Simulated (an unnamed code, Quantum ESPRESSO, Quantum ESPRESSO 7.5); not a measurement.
## Complex bands of SrZrO3, cubic perovskite type, lattice constant set to 4.305 Å

Wanted: the complex band structure of SrZrO3, cubic perovskite type, lattice constant set to 4.305 Å, as for a tunnel barrier.

Program: Quantum ESPRESSO 7.5. Level of theory: plane-wave DFT, PBE, SG15 norm-conserving pseudopotentials (cross-check by the unnamed code with PAW datasets). Results are calculated unless marked as measured.

The structure was built from a prototype and need not be the compound's stable phase.

## Step 1: Set-up

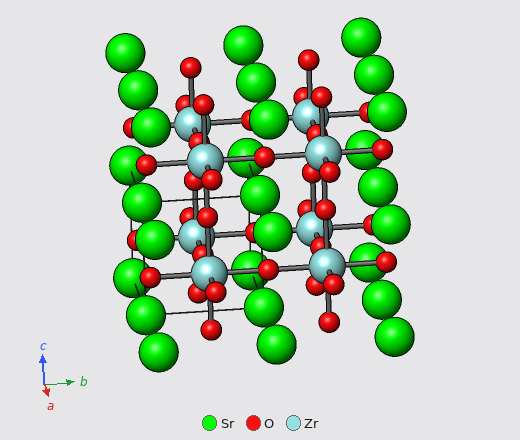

The starting structure, seen from the side, with the c axis up (strontium green, oxygen red, zirconium light teal). 2×2×2 cells are drawn. Some periodic images of atoms are drawn too.

## Step 2: Self-consistent run

pwcond needs a cell whose third axis lies along the current and stands perpendicular to the other two.

scf.in reads:

```
&control
  prefix = 'scf'
  outdir = './out'
  pseudo_dir = './pseudo'
  calculation = 'scf'
  tprnfor = .true.
/
&system
  ibrav = 0
  nat = 5
  ntyp = 3
  ecutwfc = 60
  ecutrho = 240
  occupations = 'fixed'
  nbnd = 24
/
&electrons
  conv_thr = 1e-09
  mixing_beta = 0.6
  electron_maxstep = 120
/
ATOMIC_SPECIES
  Sr  87.6200  Sr_ONCV_PBE-1.2.upf
  O   15.9990  O_ONCV_PBE-1.2.upf
  Zr  91.2240  Zr_ONCV_PBE-1.2.upf
CELL_PARAMETERS angstrom
  4.30500000000000 0.00000000000000 0.00000000000000
  0.00000000000000 4.30500000000000 0.00000000000000
  0.00000000000000 0.00000000000000 4.30500000000000
ATOMIC_POSITIONS crystal
  Sr  0.000000000000 0.000000000000 0.000000000000
  O   0.500000000000 0.500000000000 0.000000000000
  Zr  0.500000000000 0.500000000000 0.500000000000
  O   0.500000000000 0.000000000000 0.500000000000
  O   0.000000000000 0.500000000000 0.500000000000
K_POINTS automatic
  6 6 6 0 0 0
```

Launch:

```
$ OMP_NUM_THREADS=1 mpirun -n 2 pw.x -nk 2 -in scf.in > scf.out
```

Output:

```text
Program PWSCF v.7.5 starts
[citation notice left out]

     Parallel version (MPI & OpenMP), running on       2 processor cores
     Number of MPI processes:                 2
     Threads/MPI process:                     1

     MPI processes distributed on     1 nodes
[...]
Current dimensions of program PWSCF are:
     Max number of different atomic species (ntypx) = 10
     Max number of k-points (npk) =  40000
     Max angular momentum in pseudopotentials (lmaxx) =  4
     Message from routine setup:
     using ibrav=0 with symmetry is DISCOURAGED, use correct ibrav instead

     K-points division:     npool     =       2
     Subspace diagonalization in iterative solution of the eigenvalue problem:
     a serial algorithm will be used

     G-vector sticks info
     --------------------
     sticks:   dense  smooth     PW     G-vecs:    dense   smooth      PW
     Sum        1265    1265    373                33833    33833    5449

     Using Slab Decomposition

     bravais-lattice index     =            0
     lattice parameter (alat)  =       8.1353  a.u.
     unit-cell volume          =     538.4137 (a.u.)^3
     number of atoms/cell      =            5
     number of atomic types    =            3
     number of electrons       =        40.00
     number of Kohn-Sham states=           24
     kinetic-energy cutoff     =      60.0000  Ry
     charge density cutoff     =     240.0000  Ry
     scf convergence threshold =      1.0E-09
     mixing beta               =       0.6000
     number of iterations used =            8  plain     mixing
     Exchange-correlation= PBE
                           (   1   4   3   4   0   0   0)

     celldm(1)=   8.135271  celldm(2)=   0.000000  celldm(3)=   0.000000
     celldm(4)=   0.000000  celldm(5)=   0.000000  celldm(6)=   0.000000

     crystal axes: (cart. coord. in units of alat)
               a(1) = (   1.000000   0.000000   0.000000 )
               a(2) = (   0.000000   1.000000   0.000000 )
               a(3) = (   0.000000   0.000000   1.000000 )

     reciprocal axes: (cart. coord. in units 2 pi/alat)
               b(1) = (  1.000000  0.000000  0.000000 )
               b(2) = (  0.000000  1.000000  0.000000 )
               b(3) = (  0.000000  0.000000  1.000000 )

     PseudoPot. # 1 for Sr read from file:
     ./pseudo/Sr_ONCV_PBE-1.2.upf
     Pseudo is Norm-conserving, Zval = 10.0
     Generated using ONCVPSP code by D. R. Hamann
     Using radial grid of  602 points,  6 beta functions with:
                l(1) =   0
                l(2) =   0
                l(3) =   1
                l(4) =   1
                l(5) =   2
                l(6) =   2

     PseudoPot. # 2 for O  read from file:
     ./pseudo/O_ONCV_PBE-1.2.upf
     Pseudo is Norm-conserving, Zval =  6.0
     Generated using ONCVPSP code by D. R. Hamann
     Using radial grid of  602 points,  4 beta functions with:
                l(1) =   0
                l(2) =   0
                l(3) =   1
                l(4) =   1

     PseudoPot. # 3 for Zr read from file:
     ./pseudo/Zr_ONCV_PBE-1.2.upf
     Pseudo is Norm-conserving, Zval = 12.0
     Generated using ONCVPSP code by D. R. Hamann
     Using radial grid of  602 points,  6 beta functions with:
                l(1) =   0
                l(2) =   0
                l(3) =   1
                l(4) =   1
                l(5) =   2
                l(6) =   2

     atomic species   valence    mass     pseudopotential
     Sr               10.00    87.62000     Sr( 1.00)
     O                 6.00    15.99900     O ( 1.00)
     Zr               12.00    91.22400     Zr( 1.00)

     48 Sym. Ops., with inversion, found

   Cartesian axes

     site n.     atom                  positions (alat units)
         1        Sr     tau(   1) = (   0.0000000   0.0000000   0.0000000  )
         2        O      tau(   2) = (   0.5000000   0.5000000   0.0000000  )
         3        Zr     tau(   3) = (   0.5000000   0.5000000   0.5000000  )
         4        O      tau(   4) = (   0.5000000   0.0000000   0.5000000  )
         5        O      tau(   5) = (   0.0000000   0.5000000   0.5000000  )

     number of k points=    20
                       cart. coord. in units 2pi/alat
        k(    1) = (   0.0000000   0.0000000   0.0000000), wk =   0.0092593
        k(    2) = (   0.0000000   0.0000000   0.1666667), wk =   0.0555556
        k(    3) = (   0.0000000   0.0000000   0.3333333), wk =   0.0555556
        k(    4) = (   0.0000000   0.0000000  -0.5000000), wk =   0.0277778
        k(    5) = (   0.0000000   0.1666667   0.1666667), wk =   0.1111111
        k(    6) = (   0.0000000   0.1666667   0.3333333), wk =   0.2222222
        k(    7) = (   0.0000000   0.1666667  -0.5000000), wk =   0.1111111
        k(    8) = (   0.0000000   0.3333333   0.3333333), wk =   0.1111111
        k(    9) = (   0.0000000   0.3333333  -0.5000000), wk =   0.1111111
        k(   10) = (   0.0000000  -0.5000000  -0.5000000), wk =   0.0277778
[...]
k(   20) = (  -0.5000000  -0.5000000  -0.5000000), wk =   0.0092593

     Dense  grid:    33833 G-vectors     FFT dimensions: (  45,  45,  45)

     Estimated max dynamical RAM per process >      53.33 MB

     Estimated total dynamical RAM >      98.41 MB

     Initial potential from superposition of free atoms

     starting charge      39.5637, renormalised to      40.0000
     Starting wfcs are random

     total cpu time spent up to now is        1.2 secs

     per-process dynamical memory:    41.5 Mb

     Self-consistent Calculation

     iteration #  1     ecut=    60.00 Ry     beta= 0.60
     Davidson diagonalization with overlap
     ethr =  1.00E-02,  avg # of iterations = 10.6

     total cpu time spent up to now is        6.2 secs

     total energy              =    -253.17507936 Ry
     estimated scf accuracy    <       1.18025329 Ry

     iteration #  2     ecut=    60.00 Ry     beta= 0.60
[...]
total energy              =    -253.37862086 Ry
     estimated scf accuracy    <       1.45309264 Ry

     iteration #  3     ecut=    60.00 Ry     beta= 0.60
[...]
total energy              =    -253.66821422 Ry
     estimated scf accuracy    <       0.01353274 Ry

     iteration #  4     ecut=    60.00 Ry     beta= 0.60
[...]
total energy              =    -253.67271189 Ry
     estimated scf accuracy    <       0.01246890 Ry

     iteration #  5     ecut=    60.00 Ry     beta= 0.60
[...]
total energy              =    -253.67514310 Ry
     estimated scf accuracy    <       0.00009228 Ry

     iteration #  6     ecut=    60.00 Ry     beta= 0.60
[...]
total energy              =    -253.67524327 Ry
     estimated scf accuracy    <       0.00000645 Ry

     iteration #  7     ecut=    60.00 Ry     beta= 0.60
[...]
total energy              =    -253.67524419 Ry
     estimated scf accuracy    <       0.00000116 Ry

     iteration #  8     ecut=    60.00 Ry     beta= 0.60
[...]
total energy              =    -253.67524448 Ry
     estimated scf accuracy    <       0.00000011 Ry

     iteration #  9     ecut=    60.00 Ry     beta= 0.60
[...]
total energy              =    -253.67524451 Ry
     estimated scf accuracy    <       0.00000022 Ry

     iteration # 10     ecut=    60.00 Ry     beta= 0.60
[...]
total energy              =    -253.67524452 Ry
     estimated scf accuracy    <       0.00000003 Ry

     iteration # 11     ecut=    60.00 Ry     beta= 0.60
[...]
End of self-consistent calculation

          k = 0.0000 0.0000 0.0000 (  4169 PWs)   bands (ev):

   -39.8678 -26.1851 -17.9309 -17.9309 -17.9309  -8.6346  -8.2371  -8.2371
    -8.0882  -8.0882  -8.0882   5.8783   5.8783   5.8783   6.8492   6.8492
     6.8492   7.2938   7.2938   7.2938  10.7863  10.7863  10.7863  11.5678

          k = 0.0000 0.0000 0.1667 (  4200 PWs)   bands (ev):

   -39.8673 -26.1840 -17.9724 -17.9298 -17.9298  -8.7264  -8.2359  -8.1617
    -8.0857  -8.0857  -7.8829   5.5403   5.8505   5.8505   6.6191   6.6191
     6.6571   6.7006   7.2319   7.2319  10.8593  11.2949  11.2949  12.0919

          k = 0.0000 0.0000 0.3333 (  4216 PWs)   bands (ev):

   -39.8663 -26.1819 -18.0532 -17.9277 -17.9277  -8.9132  -8.2283  -8.0807
    -8.0807  -7.8016  -7.6593   4.6486   5.8278   5.8278   5.9411   6.1969
     6.1969   6.4399   7.1627   7.1627  11.0215  12.3013  12.3014  13.0913

          k = 0.0000 0.0000-0.5000 (  4220 PWs)   bands (ev):

   -39.8658 -26.1808 -18.0925 -17.9266 -17.9266  -8.9923  -8.2228  -8.0782
    -8.0782  -7.5933  -7.5794   4.1518   5.7242   5.8919   5.8919   5.9382
     5.9382   6.3289   7.1355   7.1355  11.1130  12.8576  12.8576  13.5447

          k = 0.0000 0.1667 0.1667 (  4196 PWs)   bands (ev):

   -39.8668 -26.1829 -17.9718 -17.9713 -17.9288  -8.7172  -8.3157  -8.1537
    -8.0829  -7.8612  -7.8554   5.3787   5.6232   5.8243   6.0943   6.4504
     6.6135   6.7491   6.9823   7.1234  11.3274  11.3846  11.6142  12.5171

          k = 0.0000 0.1667 0.3333 (  4216 PWs)   bands (ev):

   -39.8658 -26.1807 -18.0526 -17.9697 -17.9267  -8.8206  -8.2650  -8.1051
    -8.0773  -7.6782  -7.6375   4.6404   5.1762   5.6983   5.7841   6.0951
     6.2434   6.6950   6.9631   7.0121  11.4924  12.3339  12.4232  13.3906

[...]
highest occupied, lowest unoccupied level (ev):     7.6897   10.7863

!    total energy              =    -253.67524453 Ry
     estimated scf accuracy    <          5.3E-10 Ry

     The total energy is the sum of the following terms:
     one-electron contribution =     -75.71060931 Ry
     hartree contribution      =      56.39290260 Ry
     xc contribution           =     -41.59585722 Ry
     ewald contribution        =    -192.76168060 Ry

     convergence has been achieved in  11 iterations

     Forces acting on atoms (cartesian axes, Ry/au):

     atom    1 type  1   force =     0.00000000    0.00000000    0.00000000
     atom    2 type  2   force =     0.00000000    0.00000000    0.00000000
     atom    3 type  3   force =     0.00000000    0.00000000    0.00000000
     atom    4 type  2   force =     0.00000000    0.00000000    0.00000000
     atom    5 type  2   force =     0.00000000    0.00000000    0.00000000

     Total force =     0.000000     Total SCF correction =     0.000000

[...]
=------------------------------------------------------------------------------=
   JOB DONE.
=------------------------------------------------------------------------------=
```

It took 27 s on 2 MPI ranks of Intel Xeon Platinum 8259CL at 2.50GHz (Skylake/Cascade Lake), shared host; peak memory 0.19 GiB.

This step gave:

| Property | Result |
| --- | --- |
| free energy | -3451.4275 eV |
| valence top, on the run's zero | 7.690 eV |
| conduction bottom, on the run's zero | 10.79 eV |
| gap by band count | 3.097 eV |

The run needed 11 iterations to bring the estimated error under 1e-09 Ry.

(Continued in part 2 of 4.)

[Logs are printed without paths, hosts, clocks, repeated set-up lines and the standing remarks that a program may print on its own settings, such as how far it seeks lower states.]

[Hosts, paths, dates, database ids (printed as entryN), source tags and the programs' standing remarks are cut or masked in the printed files.]

[Maps of the electrostatic potential energy from the unnamed code leave out the sawtooth potential of an applied field or a dipole correction, so their vacuum need not be flat; planar profiles and work functions include it.]
